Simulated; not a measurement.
# What HfO2 (model cell, started as fluorite) distorts into

Wanted: the energy along a soft mode of HfO2 (model cell, started as fluorite) and the structure at the end.

Program: an electronic-structure code. Level of theory: DFT PBE, scalar-relativistic, plane waves, PAW; PAW set soft_1. Results are calculated unless marked as measured.

## 1. The structure

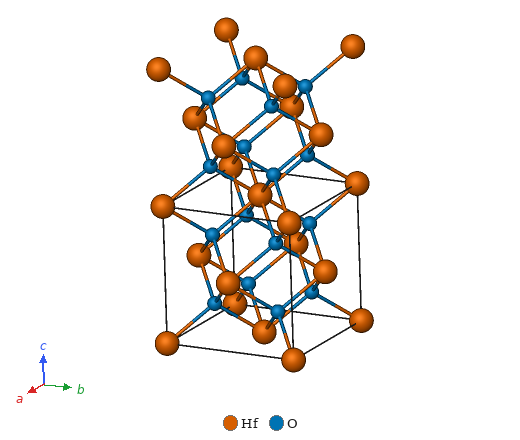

The starting structure, seen slightly off an axis (hafnium orange, oxygen blue). 1×1×2 cells are drawn. This picture shows the conventional cell, with its axes. Some periodic images of atoms are drawn too.

## 2. Response at finite wavevector

The cell comes from relaxations at this level that are not shown. Stability and thermal properties need the whole zone. Linear response on a 4×4×4 q mesh gives force constants as far as a supercell of that size would, and the tensors from the zone-centre run are typed in so that the long-range dipole term is interpolated apart.

File input.yaml:

```yaml
crystal:
  lattice:
    - [0.0, 2.5490453536, 2.5490453536]
    - [2.5490453536, 0.0, 2.5490453536]
    - [2.5490453536, 2.5490453536, 0.0]
  atoms:
    - { symbol: Hf, position: [0.0, 0.0, 0.0] }
    - { symbol: O, position: [0.25, 0.25, 0.25] }
    - { symbol: O, position: [0.75, 0.75, 0.75] }
kpoints:
  mp_grid: { grid: [8, 8, 8] }
hamiltonian:
  xc: pbe
  pseudopotentials: { kind: paw, paw: { folder: soft_1 } }
scf:
  occupations: { method: fixed }
output:
  eigenvalues: true
phonons:
  method: dfpt
  qmesh: [4, 4, 4]
  temperatures: { t_max: 1000, t_step: 50 }
  qpath:
    path:
      - [[0.0, 0.0, 0.0], [0.5, 0.0, 0.5], [0.625, 0.25, 0.625]]
      - [[0.375, 0.375, 0.75], [0.0, 0.0, 0.0], [0.5, 0.5, 0.5], [0.5, 0.25, 0.75], [0.5, 0.0, 0.5]]
    npoints: 10
  non_analytic_term:
    high_frequency_dielectric_tensor: [[5.304, 0.0, 0.0], [0.0, 5.304, 0.0], [0.0, 0.0, 5.304]]
    born_effective_charges:
      - { species: Hf, tensor: [[5.5447, 0.0, 0.0], [0.0, 5.5447, 0.0], [0.0, 0.0, 5.5447]] }
      - { species: O, tensor: [[-2.7723, 0.0, 0.0], [0.0, -2.7723, 0.0], [0.0, 0.0, -2.7723]] }
      - { species: O, tensor: [[-2.7723, 0.0, 0.0], [0.0, -2.7723, 0.0], [0.0, 0.0, -2.7723]] }
    source: "zone-centre run at this cell"
```

Run with:

```bash
> dft run input.yaml --threads 4 --pin off --max-ram 16384MiB --backend cpu --events-out ev --progress --plain --runs-dir out
```

Numbers of over 12 decimals in the logs are rounded to 6 here.

What it wrote:

```text
Warning: phonons: the dynamical matrix that this run interpolates holds no multipole term above the dipole-dipole one, and a site of this crystal is no centre of inversion, so its interpolated transverse optical and acoustic branches and sound speeds can stay off near Gamma, and the density of states and the thermodynamics with them. What a run solves at a wave vector of phonons.qpoints, Gamma apart, where the deck admits one, is free of this, and under fd what a larger phonons.supercell samples
Engine: dft, aarch64-unknown-linux-gnu
Pseudopotentials: kind: paw
Pseudopotential: Hf, paw, valence charge 26, recommended cutoff 420 eV (normal), soft_1/Hf.paw
Pseudopotential: O, paw, valence charge 6, recommended cutoff 420 eV (normal), soft_1/O.paw
Functional definition: PBE
  parameter kappa = 0.804
  parameter beta = 0.066725
  exchange = pbe_x(kappa = kappa, mu = beta*pi^2/3)
  correlation = pbe_c(beta = beta)
Crystal: 3 atoms, lattice volume = 33.126 Å³
Basis set: ecut = 420 eV, 645 PW (Γ), exchange–correlation on 50×50×50 points (8 copies of the dense FFT grid, shifted against one another)
Bands: 23, of which v1, the nominal top of the filled ones, is band 19 counted from 1 (18 counted from 0)
Symmetry: 48 space group operations
k-points: 29 of 512
Non-local potential: Hf, projectors of the file, l = 0: 3, l = 1: 2, l = 2: 2, l = 3: 3
Non-local potential: O, projectors of the file, l = 0: 2, l = 1: 2, l = 2: 1
PAW form: soft (Blöchl's): semilocal exchange-correlation on the pseudo side does not see the compensation charge
PAW one-centre angular grid: Hf, 590 points (default); XC on 64 Gauss nodes
PAW one-centre angular grid: O, 110 points (default); XC on 64 Gauss nodes
Initial density: superposition of atomic densities (chi_scale 0.1, normalization cell, long waves kept (reshape's long-wave potential 0.00 eV rms))
Initial wavefunctions: pseudopotential atomic-orbital guess
Functional: x = pbe(κ = 0.804, μ = 0.219515), c = pbe(β = 0.066725)
SCF iter   1: F=—  HF=-16862.742437 eV  |F-HF|=—  |Δ(HF+E_count)|=         —  Δρ=8.52e-2  dr2=1.75e0  ethr=3.10e-3  ⟨swp⟩=4.0  Hψ=2193  notcnv=0  defer=57
preconditioner: auto → none  [insulator: Δε(μ)=3.226 eV  Ē_g=19.214 eV  n_scr=14 (ndim 8)  ℏωp=38.7 eV  f_vac=0.002  ε∞_Penn≈5.1]
SCF iter   2: F=—  HF=-16862.293540 eV  |F-HF|=—  |Δ(HF+E_count)|=   4.49e-1  Δρ=3.27e-2  dr2=2.78e-1  ethr=3.10e-3  ⟨swp⟩=2.0  Hψ=1542  notcnv=0  defer=40
SCF iter   3: F=—  HF=-16862.269977 eV  |F-HF|=—  |Δ(HF+E_count)|=   2.36e-2  Δρ=2.56e-2  dr2=1.19e-1  ethr=7.31e-4  ⟨swp⟩=2.0  Hψ=1160  notcnv=0  defer=58
SCF iter   4: F=—  HF=-16862.252995 eV  |F-HF|=—  |Δ(HF+E_count)|=   1.70e-2  Δρ=5.81e-3  dr2=6.90e-3  ethr=3.13e-4  ⟨swp⟩=2.7  Hψ=1275  notcnv=0  defer=58
SCF iter   5: F=—  HF=-16862.256222 eV  |F-HF|=—  |Δ(HF+E_count)|=   3.23e-3  Δρ=2.86e-3  dr2=9.47e-4  ethr=1.82e-5  ⟨swp⟩=2.0  Hψ=1380  notcnv=0  defer=58
SCF iter   6: F=—  HF=-16862.256679 eV  |F-HF|=—  |Δ(HF+E_count)|=   4.57e-4  Δρ=3.01e-4  dr2=1.07e-5  ethr=2.49e-6  ⟨swp⟩=2.1  Hψ=1072  notcnv=0  defer=58
SCF iter   7: F=—  HF=-16862.256688 eV  |F-HF|=—  |Δ(HF+E_count)|=   9.31e-6  Δρ=2.69e-5  dr2=8.40e-8  ethr=2.81e-8  ⟨swp⟩=2.1  Hψ=1152  notcnv=0  defer=1
SCF iter   8: F=—  HF=-16862.256693 eV  |F-HF|=—  |Δ(HF+E_count)|=   4.79e-6  Δρ=2.44e-6  dr2=1.10e-9  ethr=2.21e-10  ⟨swp⟩=2.3  Hψ=1250  notcnv=0
SCF iter   9: F=—  HF=-16862.256693 eV  |F-HF|=—  |Δ(HF+E_count)|=  2.15e-10  Δρ=2.85e-7  dr2=1.85e-11  ethr=2.91e-12  ⟨swp⟩=2.6  Hψ=1295  notcnv=0
SCF iter  10: F=-16862.256693 eV  HF=-16862.256693 eV  |F-HF|=7.28e-12  |Δ(HF+E_count)|=  2.18e-11  Δρ=2.10e-8  dr2=8.07e-14  ethr=1.00e-12  ⟨swp⟩=7.6  Hψ=3946  notcnv=0
SCF 1 converged in 10 iterations: F = -16862.256693 eV  dr2 = 8.07e-14
  greatest PAW one-centre occupation: 0.999 electrons in one spin orbital (limit 2), on the Hf atom at site 0 (counted from 0), in its partial waves of l = 3
NSCF: frozen V_eff on 29 k-points
NSCF: frozen V_eff on 59 k-points
DFPT response loops at q = (0, 0, 0) (fractional): preconditioner auto → none (the input reference at scf.mixing.eps_inf says where Resta's filter doesn't serve); β = 0.50; Broyden in place of MSR1
NSCF: frozen V_eff on 576 k-points
DFPT response loops at q = (0, 0, 0.25) (fractional): mixed as the last ones told, above
NSCF: frozen V_eff on 300 k-points
DFPT response loops at q = (0, 0, -0.5) (fractional): preconditioner auto → Resta (q_TF=auto, 2.791 Å⁻¹)  ε∞=4.0 (no band partly filled); β = 1.00, the filter's whole step (`scf.mixing.beta` (0.50) is not read by the response loops at its default; to damp them type it under 1.00, their step now; it binds the ground state too); Broyden in place of MSR1
NSCF: frozen V_eff on 328 k-points
DFPT response loops at q = (0, 0.25, 0.25) (fractional): preconditioner auto → none (the input reference at scf.mixing.eps_inf says where Resta's filter doesn't serve); β = 0.50; Broyden in place of MSR1
NSCF: frozen V_eff on 1024 k-points
DFPT response loops at q = (0, 0.25, -0.5) (fractional): mixed as the last ones told, above
NSCF: frozen V_eff on 576 k-points
DFPT response loops at q = (0, 0.25, -0.25) (fractional): mixed as the last ones told, above
NSCF: frozen V_eff on 190 k-points
DFPT response loops at q = (0, -0.5, -0.5) (fractional): preconditioner auto → Resta (q_TF=auto, 2.791 Å⁻¹)  ε∞=4.0 (no band partly filled); β = 1.00, the filter's whole step (`scf.mixing.beta` (0.50) is not read by the response loops at its default; to damp them type it under 1.00, their step now; it binds the ground state too); Broyden in place of MSR1
NSCF: frozen V_eff on 328 k-points
DFPT response loops at q = (0.25, -0.5, -0.25) (fractional): preconditioner auto → none (the input reference at scf.mixing.eps_inf says where Resta's filter doesn't serve); β = 0.50; Broyden in place of MSR1
SCF converged after 10 iterations
Free energy (F): -16862.256693 eV
Harris-Foulkes:  -16862.256693 eV  (|F-HF|=7.28e-12)
Internal energy: -16862.256693 eV  (E = F + TS)
E sigma→0 (E₀):  -16862.256693 eV
Fermi energy:    14.511796 eV
--- Per-component energies (eV) ---
  E_band       = -6.312980
  E_kinetic    = 741.473319
  E_local      = -7023.862665  (includes V_loc(G=0)·N_el)
  E_nonlocal   = 168.645947
  E_hartree    = 3346.465184
  E_xc         = -409.483891
  E_vxc        = -437.350772  (∫ρ·V_xc dr)
  E_paw        = -8024.675568  (= ΣΔE_a)
  E_vpaw       = -148.151016  (= ΣTr[D̂ρ^β])
  E_aug_tail   = 0.001820  (compensation charges beyond the density's cutoff)
  E_ewald      = -5660.820840
  E_smearing   = -0.000000  (= −TS)
  E_closure    = 0.000000  (closes the sum)
  Σ components = -16862.256693   (vs F -16862.256693, Δ=0.00e0)
--- Band table (eV; the first three rows and the last of 29) ---
  k-point 0: bands = [... 15 lower, 9.2199, 13.9012, 13.9012, 13.9012, 18.3602, 18.3602, 20.1645, 24.7399]
  k-point 1: bands = [... 15 lower, 9.6373, 13.4415, 13.6224, 13.6224, 18.6372, 18.6372, 20.7761, 24.0668]
  k-point 2: bands = [... 15 lower, 10.6007, 12.5306, 13.1089, 13.1089, 19.0529, 19.0529, 21.4342, 23.5557]
  k-point 28: bands = [... 15 lower, 11.9564, 11.9564, 13.0966, 14.3078, 19.2658, 19.5959, 21.4549, 21.4549]
--- Phonons (Γ-DFPT): 2 representative perturbations + reference (Σ response iterations 7) ---
  ASR residual: 1.717e-5 → 0.000e0 eV/Å²; symmetrization residual: 1.100e-7 eV/Å²
  ASR residual per site (eV/Å²): 1.72e-5 1.59e-5 1.59e-5
  Γ frequencies (cm⁻¹): 0.00 0.00 0.00 216.31 216.31 216.31 563.55 563.55 563.55
--- Phonons (arbitrary-q DFPT): 8 irreducible q on the 4×4×4 mesh ---
  q = [0.0000, 0.0000, 0.0000] (star 1, of the zone-centre solve; hermiticity 2.09e-8, symmetrization 1.74e-12): -0.00 -0.00 0.00 216.31 216.31 216.31 563.55 563.55 563.55
  q = [0.0000, 0.0000, 0.2500] (star 8, 2 solved perturbations on 288 of 512 k-point pairs; hermiticity 8.87e-8, symmetrization 3.76e-12): 73.06 73.06 141.23 303.00 303.00 523.09 538.70 538.70 591.26
  q = [0.0000, 0.0000, -0.5000] (star 4, 2 solved perturbations on 150 of 512 k-point pairs; hermiticity 4.73e-8, symmetrization 6.51e-12): 81.95 81.95 183.41 388.20 388.20 488.40 498.11 498.11 573.79
  q = [0.0000, 0.2500, 0.2500] (star 6, 4 solved perturbations in 528 linear systems a pass and spin channel, the states on 164 of 512 k-point pairs; hermiticity 6.56e-8, symmetrization 3.60e-13): 71.51 71.51 193.07 230.71 230.71 416.31 559.18 559.18 639.30
  q = [0.0000, 0.2500, -0.5000] (star 24, 4 solved perturbations in 1600 linear systems a pass and spin channel, the states on 512 of 512 k-point pairs; hermiticity 4.68e-8, symmetrization 2.24e-13): 85.20 114.90 180.42 247.85 328.87 331.75 528.04 553.74 640.15
  q = [0.0000, 0.2500, -0.2500] (star 12, 4 solved perturbations in 904 linear systems a pass and spin channel, the states on 288 of 512 k-point pairs; hermiticity 1.04e-7, symmetrization 7.84e-13): 82.66 111.29 184.18 197.12 411.36 440.46 459.75 569.04 614.76
  q = [0.0000, -0.5000, -0.5000] (star 3, 4 solved perturbations in 308 linear systems a pass and spin channel, the states on 95 of 512 k-point pairs; hermiticity 3.69e-8, symmetrization 4.52e-13): -230.14 89.30 89.30 248.97 285.51 285.51 546.57 546.57 676.14
  q = [0.2500, -0.5000, -0.2500] (star 6, 4 solved perturbations in 502 linear systems a pass and spin channel, the states on 164 of 512 k-point pairs; hermiticity 4.49e-8, symmetrization 2.31e-13): -89.28 92.57 179.36 179.36 213.33 448.58 448.58 588.61 648.73
  sum rule: each row above includes the acoustic sum rule's correction from the zone centre's row sums; it moved no ω² by more than (0.52 cm⁻¹)²
  mesh force constants: q→R imaginary residual 6.10e-18; ASR residual 1.717e-5 → 0.000e0 eV/Å²; symmetrization residual 5.329e-15 eV/Å²
  interpolated dispersion: 63 rows × 9 modes
  density of states and harmonic sums: on the 24×24×24 q-mesh, interpolated from the force constants of a 4×4×4 supercell (with the dipole–dipole term of supplied tensors)
  largest difference from the sums on the solved wave vectors: F 1.41e-2 eV, S 1.77e-5 and C_V 5.94e-6 eV/K
  zero-point energy: 0.185930 eV/cell   skipped modes (ω ≤ 0): 69, of them read as no rigid motion or as one in doubt: 66 (1.456e-1 modes/cell left out, lowest -230.14 cm⁻¹)   left out of the sums: 1.62e-2 of the cell's modes: C_V's classical limit lies that fraction below 3 k_B per atom; for a crystal, a wire or a layer, F and S can be off by more, and a phonons.interpolated_qmesh denser along its periods is the remedy for the sampling
```

It took 2.3 min on 4 threads of Arm Neoverse V1, shared host; peak memory 1.3 GiB; 8.9 min of CPU time.

Numbers from this step:

```yaml
gap_on_the_k_mesh: 3.747 eV
volume_per_atom: 11.04 Å³
sum_rule_residual_before_enforcement: 1.72e-5 eV/Å²
lowest_frequency_on_the_path: -230.1 cm⁻¹
point_group: m-3m
highest_frequency_on_the_path_or_at_a_solved_wavevector: 676.1 cm⁻¹
highest_optical_mode_at_the_zone_centre_no_lo_to_term: 563.5 cm⁻¹
lowest_optical_zone_centre_mode: 216.3 cm⁻¹
lowest_mode_on_the_q_mesh_acoustic_modes_at_gamma_apart: -230.1 cm⁻¹
```

Frequencies (cm⁻¹) solved at each irreducible wavevector; negative means imaginary. Frequencies by wavevector, by row:

```tsv
q in reciprocal lattice units	star	mode 1	mode 2	mode 3	mode 4	mode 5	mode 6	mode 7	mode 8	mode 9
0 0 0	1	0	0	0	216.3	216.3	216.3	563.5	563.5	563.5
0 0 0.25	8	73.1	73.1	141.2	303	303	523.1	538.7	538.7	591.3
0 0 -0.5	4	82	82	183.4	388.2	388.2	488.4	498.1	498.1	573.8
0 0.25 0.25	6	71.5	71.5	193.1	230.7	230.7	416.3	559.2	559.2	639.3
0 0.25 -0.5	24	85.2	114.9	180.4	247.8	328.9	331.8	528	553.7	640.1
0 0.25 -0.25	12	82.7	111.3	184.2	197.1	411.4	440.5	459.8	569	614.8
0 -0.5 -0.5	3	-230.1	89.3	89.3	249	285.5	285.5	546.6	546.6	676.1
0.25 -0.5 -0.25	6	-89.3	92.6	179.4	179.4	213.3	448.6	448.6	588.6	648.7
```

Interpolated from a 4×4×4 q mesh, with the LO-TO term (at Γ the limit along the path; where Γ stands inside the path, tables give the limit on arrival). Phonon branches along the path, in cm⁻¹:

```tsv
point	branch 1	branch 2	branch 3	branch 4	branch 5	branch 6	branch 7	branch 8	branch 9
Γ	0	0	0	216	216	564	564	564	603
X	-230	89	89	249	286	286	547	547	676
U	-120	85	144	203	314	350	521	558	656
jump to K	-120	85	144	203	314	350	521	558	656
Γ	0	0	0	216	216	564	564	564	603
L	82	82	183	388	388	488	498	498	574
W	-89	93	179	179	213	449	449	589	649
X	-230	89	89	249	286	286	547	547	676
```

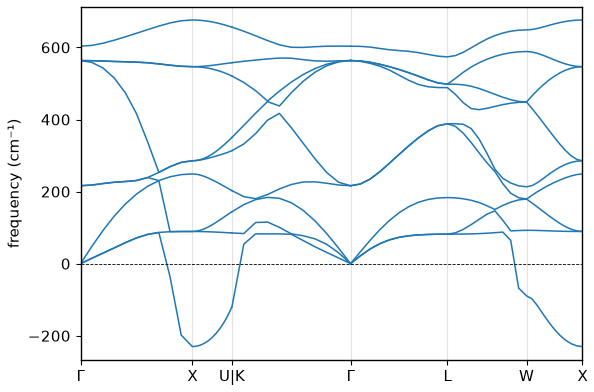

Phonon branches along the path.

Symmetry leaves 8 wavevectors to solve. The lowest mode among them, the acoustic zeros apart, lies at q = (0, -0.5, -0.5) and is imaginary, 230.1i cm⁻¹, so the energy falls along it.

## 3. The mode frozen in, largest atomic shift 0 Å

The mode followed lies at q = (0.25, -0.5, -0.25) with frequency 89.3i cm⁻¹, one of the unstable modes though not the softest. At small amplitude the distorted cell has space group no. 142 by a symmetry search on the positions. The undistorted cell that holds it gives the zero of energy on the same k mesh.

System of this step: HfO2 (model cell, started as fluorite). The structure is cubic, space group Fm-3m (No. 225). The conventional cell has a = 5.098 Å, b = 5.098 Å, c = 5.098 Å, α = 90.00°, β = 90.00°, γ = 90.00°. Hf has 8 O at 2.21 Å nearest. O has 4 Hf at 2.21 Å nearest. Farther neighbours and most contacts between anions are not listed.

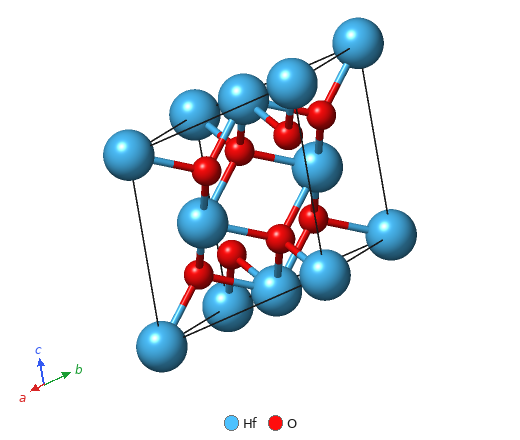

The cell of this step (hafnium blue, oxygen red). Some periodic images of atoms are drawn too.

File input.yaml:

```yaml
crystal:
  lattice:
    - [0.0, 0.0, -5.0980907072]
    - [5.0980907072, 0.0, 0.0]
    - [2.5490453536, -5.0980907072, -2.5490453536]
  atoms:
    - { symbol: Hf, position: [0.75, 0.25, 0.5] }
    - { symbol: Hf, position: [0.25, 0.75, 0.5] }
    - { symbol: Hf, position: [0.5, 0.5, 0.0] }
    - { symbol: Hf, position: [0.0, 0.0, 0.0] }
    - { symbol: O, position: [0.625, 0.625, 0.25] }
    - { symbol: O, position: [0.125, 0.125, 0.25] }
    - { symbol: O, position: [0.375, 0.875, 0.75] }
    - { symbol: O, position: [0.875, 0.375, 0.75] }
    - { symbol: O, position: [0.375, 0.375, 0.75] }
    - { symbol: O, position: [0.875, 0.875, 0.75] }
    - { symbol: O, position: [0.125, 0.625, 0.25] }
    - { symbol: O, position: [0.625, 0.125, 0.25] }
kpoints:
  mp_grid: { grid: [6, 6, 6] }
hamiltonian:
  xc: pbe
  pseudopotentials: { kind: paw, paw: { folder: soft_1 } }
scf:
  occupations: { method: gaussian, width: 0.02 }
output:
  forces: true
  stress: true
  eigenvalues: true
```

What it wrote:

```text
[...]
Crystal: 12 atoms, lattice volume = 132.502 Å³
Basis set: ecut = 420 eV, 2577 PW (Γ), exchange–correlation on 72×72×90 points (8 copies of the dense FFT grid, shifted against one another)
Bands: 92, of which v1, the nominal top of the filled ones, is band 76 counted from 1 (75 counted from 0)
Symmetry: 64 space group operations
[...]
k-points: 30 of 216
[...]
k-point 0: bands = [... 72 lower, 13.9012, 14.3078, 14.3078, 14.5118, 18.2585, 18.3602, 18.3602, 19.2658, ... 8 higher]
  k-point 1: bands = [... 72 lower, 13.9123, 13.9957, 14.3622, 14.3622, 18.3850, 18.4473, 18.5915, 18.9170, ... 8 higher]
  k-point 2: bands = [... 72 lower, 13.9082, 13.9082, 14.4638, 14.4638, 18.4604, 18.4604, 18.6882, 18.6954, ... 8 higher]
  k-point 29: bands = [... 72 lower, 13.0165, 13.0165, 13.5376, 13.5376, 18.8699, 18.8699, 19.0065, 19.0065, ... 8 higher]
[key lines of the parts left out:]
SCF converged after 10 iterations
Free energy (F): -67449.026280 eV
Fermi energy:    16.385133 eV
P = ⅓ Tr σ = 0.0066 GPa (0.066 kbar)
```

Run time: 8.6 s. Hardware: 4 threads; peak memory 0.71 GiB.

Numbers from this step:

| Quantity | Value |
| --- | --- |
| pressure | 0.006590 GPa |
| energy from the undistorted cell | 0 meV/atom |

At this level the gap is 3.75 eV on the k-mesh of the self-consistent run, which can miss the band edges.

## 4. The mode frozen in, largest atomic shift 0.14 Å

The atoms are moved along the unstable eigenvector, the largest shift by 0.14 Å, with the cell fixed.

input.yaml, the sections that differ from step 3:

```yaml
crystal:
  lattice:
    - [0.0, 0.0, -5.0980907072]
    - [5.0980907072, 0.0, 0.0]
    - [2.5490453536, -5.0980907072, -2.5490453536]
  atoms:
    - { symbol: Hf, position: [0.75, 0.25, 0.5] }
    - { symbol: Hf, position: [0.25, 0.75, 0.5] }
    - { symbol: Hf, position: [0.5, 0.5, 0.0] }
    - { symbol: Hf, position: [0.0, 0.0, 0.0] }
    - { symbol: O, position: [0.625, 0.5975387389, 0.25] }
    - { symbol: O, position: [0.125, 0.1524612611, 0.25] }
    - { symbol: O, position: [0.4024612611, 0.875, 0.75] }
    - { symbol: O, position: [0.8475387389, 0.375, 0.75] }
    - { symbol: O, position: [0.3475387389, 0.375, 0.75] }
    - { symbol: O, position: [0.9024612611, 0.875, 0.75] }
    - { symbol: O, position: [0.125, 0.6524612611, 0.25] }
    - { symbol: O, position: [0.625, 0.0975387389, 0.25] }
# kpoints, hamiltonian, scf, output: as in step 3
```

What it wrote:

```text
[...]
Crystal: 12 atoms, lattice volume = 132.502 Å³
Basis set: ecut = 420 eV, 2577 PW (Γ), exchange–correlation on 72×72×90 points (8 copies of the dense FFT grid, shifted against one another)
Bands: 92, of which v1, the nominal top of the filled ones, is band 76 counted from 1 (75 counted from 0)
Symmetry: 16 space group operations
[...]
k-points: 30 of 216
[...]
k-point 0: bands = [... 72 lower, 13.9244, 13.9305, 14.1555, 14.3521, 18.4843, 18.4850, 18.6180, 19.2219, ... 8 higher]
  k-point 1: bands = [... 72 lower, 13.8710, 13.8710, 14.0008, 14.2034, 18.5550, 18.7136, 18.7474, 18.9161, ... 8 higher]
  k-point 2: bands = [... 72 lower, 13.9009, 13.9009, 14.1393, 14.2523, 18.4954, 18.5594, 18.7752, 19.0194, ... 8 higher]
  k-point 29: bands = [... 72 lower, 12.9807, 12.9807, 13.4955, 13.4955, 18.8340, 18.8340, 18.9822, 18.9822, ... 8 higher]
[key lines of the parts left out:]
SCF converged after 10 iterations
Free energy (F): -67449.039785 eV
Fermi energy:    16.340444 eV
P = ⅓ Tr σ = 1.8603 GPa (18.603 kbar)
```

Elapsed: 9.2 s, on 4 threads; peak memory 0.71 GiB.

This step gave:

- pressure: 1.860 GPa
- gap on the k-mesh: 3.977 eV
- energy from the undistorted cell: -1.125 meV/atom

The energy, extrapolated to zero smearing, is -1.12 meV/atom against the undistorted cell.

The run ends at a pressure of 1.86 GPa, with forces up to 0.014 eV/Å.

(Continued in part 2 of 3.)

[Logs are printed without paths, hosts, clocks, repeated set-up lines and the standing remarks that a program may print on its own settings, such as how far it seeks lower states.]

[Hosts, paths, dates, database ids (printed as entryN), source tags and the programs' standing remarks are cut or masked in the printed files.]
